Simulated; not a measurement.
# TlCdAs: from a guess to a relaxed structure, part 2 of 3

Where does this trial cell of TlCdAs go when cell and atoms are let free?

DFT PBE, scalar-relativistic, plane waves, PAW.

### 3 Coarse relaxation

The input, input.yaml:

```yaml
crystal:
  lattice:
    - [4.295352, 0.0, 0.0]
    - [0.0, 4.295352, 0.0]
    - [0.0, 0.0, 4.49106405]
  atoms:
    - { symbol: Tl, position: [0.0, 0.0, 0.5] }
    - { symbol: Cd, position: [0.5, 0.5, 0.0] }
    - { symbol: As, position: [0.0, 0.0, 0.0] }
basis:
  ecutwfc: 420
kpoints:
  mp_grid: { grid: [4, 4, 4] }
hamiltonian:
  xc: pbe
scf:
  occupations: { method: gaussian, width: 0.1 }
  lower_state_search: "off"
output:
  forces: true
  stress: true
  eigenvalues: true
relax:
  adjacent_minimum: "off"
  f_tol: 0.04
  max_steps: 70
  cell: { stress_tol: 0.4 }
```

Run with:

```console
dft run input.yaml --threads 1 --pin off --max-ram 2048MiB --backend cpu --events-out ev --progress --plain --runs-dir out
```

Standard output:

```text
Warning: RAYON_NUM_THREADS=1 ignored (pool sized by the plan → 1); use --threads N
Engine: dft, x86_64-unknown-linux-gnu
Pseudopotentials: kind: paw
Pseudopotential: Tl, paw, valence charge 13, recommended cutoff 420 eV (normal), Tl.paw
Pseudopotential: Cd, paw, valence charge 20, recommended cutoff 420 eV (normal), Cd.paw
Pseudopotential: As, paw, valence charge 15, recommended cutoff 420 eV (normal), As.paw
Functional definition: PBE
  parameter kappa = 0.804
  parameter beta = 0.06672455060314922
  exchange = pbe_x(kappa = kappa, mu = beta*pi^2/3)
  correlation = pbe_c(beta = beta)
Crystal: 3 atoms, lattice volume = 82.860 Å³
Basis set: ecut = 420 eV, 1615 PW (Γ), exchange–correlation on 60×60×64 points (8 copies of the dense FFT grid, shifted against one another)
Bands: 29, of which v1, the nominal top of the filled ones, is band 24 counted from 1 (23 counted from 0)
Symmetry: 16 space group operations
Space group: P4/mmm (ITA 123), of the structure as read, at distance tolerance 4.4e-5 Å
k-points: 18 of 64
Non-local potential: Tl, projectors of the file, l = 0: 2, l = 1: 2, l = 2: 2, l = 3: 1
Non-local potential: Cd, projectors of the file, l = 0: 3, l = 1: 2, l = 2: 2, l = 3: 1
Non-local potential: As, projectors of the file, l = 0: 2, l = 1: 2, l = 2: 3, l = 3: 1
PAW form: soft (Blöchl's): semilocal exchange-correlation on the pseudo side does not see the compensation charge
PAW one-centre angular grid: Tl, 590 points (default); XC on 64 Gauss nodes
PAW one-centre angular grid: Cd, 590 points (default); XC on 64 Gauss nodes
PAW one-centre angular grid: As, 590 points (default); XC on 64 Gauss nodes
Initial density: superposition of atomic densities (neutral atoms: chi_scale 0, normalization atom), corrected by the library's trained network
Initial wavefunctions: pseudopotential atomic-orbital guess
Functional: x = pbe(κ = 0.804, μ = 0.2195149727645171), c = pbe(β = 0.06672455060314922)
SCF iter   1: F=—  HF=-24551.589605 eV  |F-HF|=—  |Δ(HF+E_count)|=         —  Δρ=5.52e-3  dr2=5.63e-2  ethr=1.77e-3  ⟨swp⟩=6.4  Hψ=2130  notcnv=0
preconditioner: auto → Kerker (q_TF=auto, 2.491 Å⁻¹)  [metal: Δε(μ)=0.058 eV  Ē_g=12.128 eV  σ=0.100 eV  W_gap=0.31  n_scr=18 (ndim 8)  ℏωp=22.3 eV  f_vac=0.003  D(μ)=2.41/eV (n_scr^D=18)]
SCF iter   2: F=—  HF=-24551.579441 eV  |F-HF|=—  |Δ(HF+E_count)|=   1.02e-2  Δρ=3.28e-3  dr2=2.29e-2  ethr=1.17e-4  ⟨swp⟩=1.4  Hψ=678  notcnv=0
SCF iter   3: F=—  HF=-24551.572941 eV  |F-HF|=—  |Δ(HF+E_count)|=   6.50e-3  Δρ=1.04e-3  dr2=2.22e-3  ethr=4.78e-5  ⟨swp⟩=2.1  Hψ=888  notcnv=0
SCF iter   4: F=—  HF=-24551.571982 eV  |F-HF|=—  |Δ(HF+E_count)|=   9.59e-4  Δρ=5.42e-4  dr2=3.31e-4  ethr=4.62e-6  ⟨swp⟩=2.0  Hψ=887  notcnv=0
SCF iter   5: F=—  HF=-24551.571961 eV  |F-HF|=—  |Δ(HF+E_count)|=   2.10e-5  Δρ=1.55e-4  dr2=3.40e-5  ethr=6.89e-7  ⟨swp⟩=2.0  Hψ=626  notcnv=0
SCF iter   6: F=—  HF=-24551.571995 eV  |F-HF|=—  |Δ(HF+E_count)|=   3.38e-5  Δρ=6.16e-5  dr2=7.36e-6  ethr=7.08e-8  ⟨swp⟩=2.1  Hψ=644  notcnv=0
SCF iter   7: F=—  HF=-24551.571996 eV  |F-HF|=—  |Δ(HF+E_count)|=   1.06e-6  Δρ=3.56e-5  dr2=1.19e-6  ethr=1.53e-8  ⟨swp⟩=2.1  Hψ=730  notcnv=0
SCF iter   8: F=—  HF=-24551.571995 eV  |F-HF|=—  |Δ(HF+E_count)|=   1.43e-7  Δρ=1.22e-5  dr2=2.15e-7  ethr=2.48e-9  ⟨swp⟩=2.0  Hψ=931  notcnv=0
SCF iter   9: F=-24551.571995 eV  HF=-24551.571995 eV  |F-HF|=4.97e-9  |Δ(HF+E_count)|=   4.07e-8  Δρ=3.31e-6  dr2=1.58e-8  ethr=2.08e-10  ⟨swp⟩=7.5  Hψ=2105  notcnv=0
SCF 1 converged in 9 iterations: F = -24551.571995 eV  dr2 = 1.58e-8
relax step   1: F+E_penalty+E_count = -24551.57199548 eV  Δ(F+E_penalty+E_count) = +0.000e0 eV  max|allowed force component| = 4.929e-28 eV/Å  Δτ_max = 0.0000 Å  P = +14.966 GPa  Ω = 82.860 Å³  (9 SCF iters, dr2 threshold 1.00e-7 eV, accepted)
Crystal: 3 atoms, lattice volume = 86.731 Å³
Basis set: ecut = 420 eV, 1695 PW (Γ), exchange–correlation on 60×60×64 points (8 copies of the dense FFT grid, shifted against one another)
Initial density: handed on by an earlier stage of this run
Initial wavefunctions: those handed on with the density
iter 1 solved again at ethr=6.48e-5 eV; its pass at ethr=3.10e-3 eV (dr2=3.11e-2 eV) is discarded
SCF iter   1: F=—  HF=-24552.452151 eV  |F-HF|=—  |Δ(HF+E_count)|=         —  Δρ=4.39e-3  dr2=3.13e-2  ethr=6.48e-5  ⟨swp⟩=1.8  Hψ=2765  notcnv=0
preconditioner: auto → LDOS  [insulator: Δε(μ)=0.145 eV  Ē_g=11.889 eV  σ=0.100 eV  W_gap=0.69  n_scr=26 (ndim 8)  ℏωp=21.8 eV  f_vac=0.012  D(μ)=1.49/eV (n_scr^D=6)  ε∞_Penn≈4.4  β→1.0]
SCF iter   2: F=—  HF=-24552.443565 eV  |F-HF|=—  |Δ(HF+E_count)|=   8.59e-3  Δρ=1.26e-3  dr2=1.18e-3  ethr=6.48e-5  ⟨swp⟩=2.3  Hψ=881  notcnv=0
SCF iter   3: F=—  HF=-24552.443373 eV  |F-HF|=—  |Δ(HF+E_count)|=   1.92e-4  Δρ=6.81e-4  dr2=6.16e-4  ethr=2.46e-6  ⟨swp⟩=2.0  Hψ=915  notcnv=0
SCF iter   4: F=—  HF=-24552.443014 eV  |F-HF|=—  |Δ(HF+E_count)|=   3.59e-4  Δρ=3.13e-4  dr2=1.39e-4  ethr=1.28e-6  ⟨swp⟩=2.0  Hψ=876  notcnv=0
SCF iter   5: F=—  HF=-24552.443004 eV  |F-HF|=—  |Δ(HF+E_count)|=   9.83e-6  Δρ=1.07e-4  dr2=1.25e-5  ethr=2.89e-7  ⟨swp⟩=2.0  Hψ=885  notcnv=0
SCF iter   6: F=—  HF=-24552.442999 eV  |F-HF|=—  |Δ(HF+E_count)|=   5.09e-6  Δρ=1.76e-5  dr2=3.01e-7  ethr=2.61e-8  ⟨swp⟩=2.1  Hψ=929  notcnv=0
SCF iter   7: F=-24552.442999 eV  HF=-24552.442999 eV  |F-HF|=6.43e-8  |Δ(HF+E_count)|=   1.45e-7  Δρ=9.30e-6  dr2=8.65e-8  ethr=6.25e-10  ⟨swp⟩=5.8  Hψ=2337  notcnv=0
SCF 2 converged in 7 iterations: F = -24552.442999 eV  dr2 = 8.65e-8
relax step   2: F+E_penalty+E_count = -24552.44299917 eV  Δ(F+E_penalty+E_count) = -8.710e-1 eV  max|allowed force component| = 4.257e-30 eV/Å  Δτ_max = 0.0000 Å  P = +6.925 GPa  Ω = 86.731 Å³  energy of the carried Pulay correction = -1.332e-3 eV  (7 SCF iters, dr2 threshold 3.00e-7 eV, accepted)
Crystal: 3 atoms, lattice volume = 87.436 Å³
Basis set: ecut = 420 eV, 1685 PW (Γ), exchange–correlation on 60×60×64 points (8 copies of the dense FFT grid, shifted against one another)
iter 1 solved again at ethr=3.37e-4 eV; its pass at ethr=3.10e-3 eV (dr2=1.62e-1 eV) is discarded
SCF iter   1: F=—  HF=-24553.052421 eV  |F-HF|=—  |Δ(HF+E_count)|=         —  Δρ=7.77e-3  dr2=1.60e-1  ethr=3.37e-4  ⟨swp⟩=1.4  Hψ=2841  notcnv=0
preconditioner: auto → LDOS  [metal: Δε(μ)=0.069 eV  Ē_g=11.741 eV  σ=0.100 eV  W_gap=0.37  n_scr=26 (ndim 8)  ℏωp=21.8 eV  f_vac=0.016  D(μ)=4.10/eV (n_scr^D=28)  β→1.0]
SCF iter   2: F=—  HF=-24553.015379 eV  |F-HF|=—  |Δ(HF+E_count)|=   3.70e-2  Δρ=3.31e-3  dr2=1.14e-2  ethr=3.34e-4  ⟨swp⟩=2.1  Hψ=899  notcnv=0  defer=1
SCF iter   3: F=—  HF=-24553.015473 eV  |F-HF|=—  |Δ(HF+E_count)|=   9.45e-5  Δρ=2.10e-3  dr2=7.53e-3  ethr=2.37e-5  ⟨swp⟩=2.0  Hψ=1016  notcnv=0  defer=2
SCF iter   4: F=—  HF=-24553.013244 eV  |F-HF|=—  |Δ(HF+E_count)|=   2.23e-3  Δρ=5.10e-4  dr2=5.88e-4  ethr=1.57e-5  ⟨swp⟩=2.1  Hψ=876  notcnv=0  defer=2
SCF iter   5: F=—  HF=-24553.013168 eV  |F-HF|=—  |Δ(HF+E_count)|=   7.64e-5  Δρ=2.28e-4  dr2=8.92e-5  ethr=1.22e-6  ⟨swp⟩=2.0  Hψ=890  notcnv=0  defer=2
SCF iter   6: F=—  HF=-24553.013206 eV  |F-HF|=—  |Δ(HF+E_count)|=   3.81e-5  Δρ=1.14e-4  dr2=2.76e-5  ethr=1.86e-7  ⟨swp⟩=2.1  Hψ=887  notcnv=0  defer=2
SCF iter   7: F=—  HF=-24553.013198 eV  |F-HF|=—  |Δ(HF+E_count)|=   8.37e-6  Δρ=3.87e-5  dr2=1.88e-6  ethr=5.75e-8  ⟨swp⟩=2.0  Hψ=888  notcnv=0  defer=2
SCF iter   8: F=—  HF=-24553.013197 eV  |F-HF|=—  |Δ(HF+E_count)|=   6.75e-8  Δρ=2.10e-5  dr2=3.31e-7  ethr=6.25e-10  ⟨swp⟩=8.1  Hψ=2595  notcnv=0
SCF iter   9: F=-24553.013197 eV  HF=-24553.013197 eV  |F-HF|=1.55e-8  |Δ(HF+E_count)|=   2.07e-8  Δρ=3.94e-6  dr2=1.34e-8  ethr=6.25e-10  ⟨swp⟩=4.2  Hψ=1913  notcnv=0
SCF 3 converged in 9 iterations: F = -24553.013197 eV  dr2 = 1.34e-8
relax step   3: F+E_penalty+E_count = -24553.01319745 eV  Δ(F+E_penalty+E_count) = -5.702e-1 eV  max|allowed force component| = 3.767e-29 eV/Å  Δτ_max = 0.0000 Å  P = +5.017 GPa  Ω = 87.436 Å³  energy of the carried Pulay correction = -1.781e-3 eV  (9 SCF iters, dr2 threshold 3.00e-7 eV, accepted)
[... from here on, the SCF cycles and remarks between the steps are left out ...]
relax step   4: F+E_penalty+E_count = -24553.49595032 eV  Δ(F+E_penalty+E_count) = -4.828e-1 eV  max|allowed force component| = 6.968e-29 eV/Å  Δτ_max = 0.0000 Å  P = +3.500 GPa  Ω = 88.841 Å³  energy of the carried Pulay correction = -2.426e-3 eV  (9 SCF iters, dr2 threshold 3.00e-7 eV, accepted)
relax step   5: F+E_penalty+E_count = -24553.90348956 eV  Δ(F+E_penalty+E_count) = -4.075e-1 eV  max|allowed force component| = 6.679e-29 eV/Å  Δτ_max = 0.0000 Å  P = +1.999 GPa  Ω = 89.583 Å³  energy of the carried Pulay correction = -2.887e-3 eV  (7 SCF iters, dr2 threshold 3.00e-7 eV, accepted)
relax step   6: F+E_penalty+E_count = -24554.15060396 eV  Δ(F+E_penalty+E_count) = -2.471e-1 eV  max|allowed force component| = 1.246e-29 eV/Å  Δτ_max = 0.0000 Å  P = +0.466 GPa  Ω = 88.699 Å³  energy of the carried Pulay correction = -2.918e-3 eV  (6 SCF iters, dr2 threshold 3.00e-7 eV, accepted)
relax step   7: F+E_penalty+E_count = -24554.15475315 eV  Δ(F+E_penalty+E_count) = -4.149e-3 eV  max|allowed force component| = 8.488e-30 eV/Å  Δτ_max = 0.0000 Å  P = +0.004 GPa  Ω = 89.480 Å³  energy of the carried Pulay correction = -3.156e-3 eV  (4 SCF iters, dr2 threshold 3.00e-7 eV, accepted)
relax step   8: F+E_penalty+E_count = -24554.17289265 eV  Δ(F+E_penalty+E_count) = -1.814e-2 eV  max|allowed force component| = 4.109e-30 eV/Å  Δτ_max = 0.0000 Å  P = -0.280 GPa  Ω = 88.977 Å³  energy of the carried Pulay correction = -3.090e-3 eV  (5 SCF iters, dr2 threshold 3.00e-7 eV, accepted)
relax step   9: F+E_penalty+E_count = -24554.17812353 eV  Δ(F+E_penalty+E_count) = -5.231e-3 eV  max|allowed force component| = 3.025e-29 eV/Å  Δτ_max = 0.0000 Å  P = -0.023 GPa  Ω = 87.688 Å³  energy of the carried Pulay correction = -2.764e-3 eV  (6 SCF iters, dr2 threshold 3.00e-7 eV, accepted)
relax step  10: F+E_penalty+E_count = -24554.28609391 eV  Δ(F+E_penalty+E_count) = -1.080e-1 eV  max|allowed force component| = 1.339e-29 eV/Å  Δτ_max = 0.0000 Å  P = +1.742 GPa  Ω = 87.688 Å³  stress off target by 5.02e0 GPa  SCF on the basis re-selected at this cell (its energy is not comparable with the rows above)  (7 SCF iters)
relax step  11: F+E_penalty+E_count = -24554.32847244 eV  Δ(F+E_penalty+E_count) = -4.238e-2 eV  max|allowed force component| = 1.270e-29 eV/Å  Δτ_max = 0.0000 Å  P = +0.839 GPa  Ω = 89.319 Å³  energy of the carried Pulay correction = -3.802e-4 eV  (5 SCF iters, dr2 threshold 3.00e-7 eV, accepted)
relax step  12: F+E_penalty+E_count = -24554.33311060 eV  Δ(F+E_penalty+E_count) = -4.638e-3 eV  max|allowed force component| = 4.191e-30 eV/Å  Δτ_max = 0.0000 Å  P = -0.613 GPa  Ω = 93.293 Å³  energy of the carried Pulay correction = -1.306e-3 eV  (5 SCF iters, dr2 threshold 3.00e-7 eV, accepted)
relax step  13: F+E_penalty+E_count = -24554.33864725 eV  Δ(F+E_penalty+E_count) = -5.537e-3 eV  max|allowed force component| = 6.751e-29 eV/Å  Δτ_max = 0.0000 Å  P = -0.044 GPa  Ω = 91.517 Å³  energy of the carried Pulay correction = -8.928e-4 eV  (5 SCF iters, dr2 threshold 3.00e-7 eV, accepted)
iter 1 solved again at ethr=1.99e-8 eV; its pass at ethr=3.10e-3 eV (dr2=9.53e-6 eV) is discarded
SCF iter   1: F=—  HF=-24554.339414 eV  |F-HF|=—  |Δ(HF+E_count)|=         —  Δρ=8.63e-5  dr2=1.11e-6  ethr=1.99e-8  ⟨swp⟩=3.5  Hψ=3358  notcnv=0
preconditioner: auto → LDOS  [insulator: Δε(μ)=0.147 eV  Ē_g=11.467 eV  σ=0.100 eV  W_gap=0.57  n_scr=20 (ndim 8)  ℏωp=21.3 eV  f_vac=0.053  D(μ)=1.23/eV (n_scr^D=2)  ε∞_Penn≈4.4  β→1.0]
SCF iter   2: F=—  HF=-24554.339459 eV  |F-HF|=—  |Δ(HF+E_count)|=   4.51e-5  Δρ=3.24e-5  dr2=5.79e-7  ethr=2.31e-9  ⟨swp⟩=2.0  Hψ=955  notcnv=0
SCF iter   3: F=—  HF=-24554.339459 eV  |F-HF|=—  |Δ(HF+E_count)|=   2.67e-7  Δρ=1.23e-5  dr2=9.43e-8  ethr=1.21e-9  ⟨swp⟩=2.0  Hψ=950  notcnv=0
SCF iter   4: F=—  HF=-24554.339459 eV  |F-HF|=—  |Δ(HF+E_count)|=   1.54e-8  Δρ=2.25e-6  dr2=3.62e-9  ethr=1.96e-10  ⟨swp⟩=2.1  Hψ=907  notcnv=0
SCF iter   5: F=-24554.339459 eV  HF=-24554.339459 eV  |F-HF|=1.82e-10  |Δ(HF+E_count)|=  5.09e-11  Δρ=5.70e-7  dr2=2.65e-10  ethr=4.00e-12  ⟨swp⟩=4.1  Hψ=1786  notcnv=0
SCF 14 converged in 5 iterations: F = -24554.339459 eV  dr2 = 2.65e-10
relax step  14: F+E_penalty+E_count = -24554.33945865 eV  Δ(F+E_penalty+E_count) = -8.114e-4 eV  max|allowed force component| = 3.602e-29 eV/Å  Δτ_max = 0.0000 Å  P = -0.049 GPa  Ω = 91.517 Å³  stress off target by 1.58e-1 GPa  SCF on the basis re-selected at this cell (its energy is not comparable with the rows above)  (5 SCF iters)
basis re-selected at this cell: Δ(F+E_penalty+E_count) = -8.114e-4 eV, ΔP = -0.005 GPa vs the last step (what re-selecting the basis moved, of the pressure what is left beyond the Pulay correction that the steps carried, after the strain that the cell walked since its last selection, with what the two solves' SCF thresholds leave and, on support functions, any second-order correction that the steps lacked; it is no measure of the basis error at this ecutwfc). This SCF's stress stands 1.58e-1 GPa from its target on what of the cell is left free (relax.cell.stress_tol is 4.00e-1 GPa) and its largest allowed force component is 3.60e-29 eV/Å (relax.f_tol is 4.00e-2 eV/Å): within both
SCF converged after 5 iterations
Free energy (F): -24554.339459 eV
Harris-Foulkes:  -24554.339459 eV  (|F-HF|=1.82e-10)
Internal energy: -24554.333296 eV  (E = F + TS)
E sigma→0 (E₀):  -24554.336377 eV
Entropy (-TS):   -0.006163 eV (-2.054 meV/atom)
Fermi energy:    8.299179 eV
--- Per-component energies (eV) ---
  E_band       = -788.859379
  E_kinetic    = 939.550534
  E_local      = -7356.095583  (includes V_loc(G=0)·N_el)
  E_nonlocal   = -321.054149
  E_hartree    = 3484.468633
  E_xc         = -485.657807
  E_vxc        = -441.471517  (∫ρ·V_xc dr)
  E_paw        = -16081.180465  (= ΣΔE_a)
  E_vpaw       = -578.727072  (= ΣTr[D̂ρ^β])
  E_aug_tail   = 0.000054  (compensation charges beyond the density's cutoff)
  E_ewald      = -4734.364513
  E_smearing   = -0.006163  (= −TS)
  E_closure    = 0.000000  (closes the sum)
  Σ components = -24554.339459   (vs F -24554.339459, Δ=0.00e0)
--- Forces (eV/Å), atoms counted from 1 ---
  atom   1  Tl    -0.00000000    -0.00000000     0.00000000
  atom   2  Cd     0.00000000     0.00000000     0.00000000
  atom   3  As    -0.00000000     0.00000000     0.00000000
  max |Σ_I F_I| component: 4.34e-29 eV/Å
--- Stress (GPa, compression-positive) ---
        0.006149      -0.000000      -0.000000
       -0.000000       0.006149       0.000000
       -0.000000       0.000000      -0.158174
  P = ⅓ Tr σ = -0.0486 GPa (-0.486 kbar)
--- Band table (eV; the first three rows and the last of 18) ---
  k-point 0: bands = ["-94.3808", "-55.4837", "-55.4144", "-55.4144", "-26.9804", "-26.9658", "-26.9658", "-26.9476", "-26.9416", "-3.7937", "-3.3476", "-3.1609", "-3.1089", "-3.1089", "-2.6728", "-0.4015", "-0.3048", "-0.2189", "-0.2189", "-0.2095", "2.4529", "4.7119", "7.3091", "7.3091", "8.2686", "12.9741", "13.2651", "13.2651", "13.9838"]
  k-point 1: bands = ["-94.3808", "-55.4837", "-55.4144", "-55.4144", "-26.9803", "-26.9658", "-26.9658", "-26.9476", "-26.9416", "-3.6222", "-3.3474", "-3.1608", "-3.1102", "-3.1102", "-2.8128", "-0.4019", "-0.3049", "-0.2214", "-0.2214", "-0.1523", "1.5355", "6.3475", "7.3912", "7.3912", "8.2809", "12.4740", "12.8396", "12.8396", "13.5434"]
  k-point 2: bands = ["-94.3808", "-55.4837", "-55.4144", "-55.4144", "-26.9802", "-26.9658", "-26.9658", "-26.9476", "-26.9416", "-3.3471", "-3.2595", "-3.1607", "-3.1460", "-3.1114", "-3.1114", "-0.4022", "-0.3051", "-0.2238", "-0.2238", "-0.0521", "0.9212", "7.4788", "7.4788", "8.1660", "8.5867", "10.7106", "12.3884", "12.4761", "12.4761"]
  k-point 17: bands = ["-94.3808", "-55.4836", "-55.4150", "-55.4150", "-26.9794", "-26.9661", "-26.9661", "-26.9482", "-26.9390", "-3.2816", "-3.1742", "-3.1713", "-3.1713", "-3.0933", "-2.5953", "-0.3000", "-0.3000", "-0.2507", "-0.0782", "1.0299", "2.9335", "4.9360", "4.9360", "6.8412", "8.5851", "8.5851", "9.9755", "10.7977", "12.5443"]
--- Relaxed structure (12 steps of the walk, 12 accepted, 2 SCFs on fresh bases) ---
  F+E_penalty+E_count = -24554.33945865 eV   max|allowed force component| = 3.602e-29 eV/Å   (the final SCF, on the basis selected at the relaxed cell)
  cell:  # Å, volume = 91.5168 Å³
    - [3.9264076871050424, 2.2177467242653425e-33, 1.3508121393245982e-32]
    - [6.997168809179422e-34, 3.9264076871050424, 5.069982484617294e-33]
    - [1.2139601057012994e-32, 5.30098955121592e-33, 5.936218750548284]
  atoms:
    - { symbol: Tl, position: [2.0872642327955006e-33, -1.2202975859968246e-34, 0.5] }
    - { symbol: Cd, position: [0.5000000000000001, 0.5000000000000001, -1.0462649161476703e-35] }
    - { symbol: As, position: [-1.948529865312961e-33, -1.011325775004874e-34, 9.502278825878126e-36] }
```

Run time: 21 s. Hardware: 1 thread of Intel Xeon 6975P-C (Granite Rapids), shared host; peak memory 0.5 GiB.

Relaxation path:

```
step  energy from step 1 (eV/cell)  largest force component (eV/Å)  pressure (GPa)  volume (Å³)
   1                        0.0000                          0.0000           14.97        82.86
   2                       -0.8710                          0.0000            6.92        86.73
   3                       -1.4412                          0.0000            5.02        87.44
   4                       -1.9240                          0.0000            3.50        88.84
   5                       -2.3315                          0.0000            2.00        89.58
   6                       -2.5786                          0.0000            0.47        88.70
   7                       -2.5828                          0.0000            0.00        89.48
   8                       -2.6009                          0.0000           -0.28        88.98
   9                       -2.6061                          0.0000           -0.02        87.69
  10                       -2.7141                          0.0000            1.74        87.69
  11                       -2.7565                          0.0000            0.84        89.32
  12                       -2.7611                          0.0000           -0.61        93.29
  13                       -2.7667                          0.0000           -0.04        91.52
  14                       -2.7675                          0.0000           -0.05        91.52
```

Step 1 is the start. Steps 10, 14 each repeat the geometry before them on a plane-wave basis chosen anew, so the energy can jump there without any move.

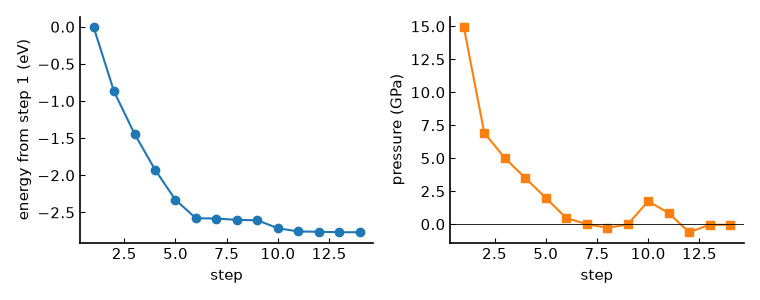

Energy and pressure along the relaxation.

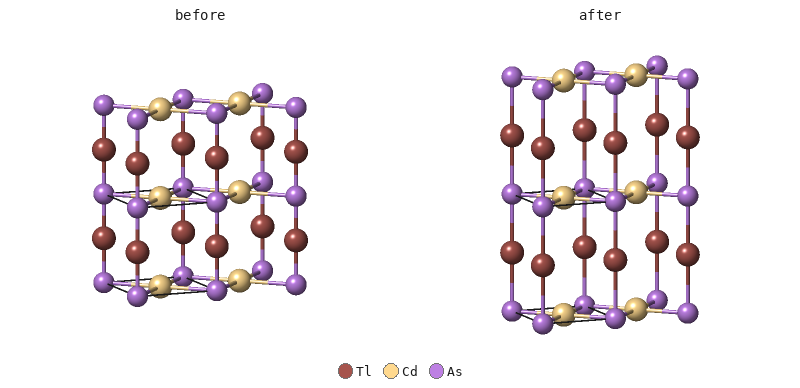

The structure before (left) and after (right) the relaxation, drawn at the same scale.

|  | before | after | change |
| --- | --- | --- | --- |
| a (Å) | 4.295 | 3.926 | -8.6 % |
| b (Å) | 4.295 | 3.926 | -8.6 % |
| c (Å) | 4.491 | 5.936 | +32.2 % |
| volume (Å³/atom) | 27.62 | 30.51 | +10.4 % |
| shortest distance (Å) | 2.246 | 2.776 | +23.6 % |
| space group (0.01 Å) | P4/mmm | P4/mmm | same |

The run keeps the 16 symmetry operations of the start, so it could not have lowered the symmetry.

[end of part 2 of 3]
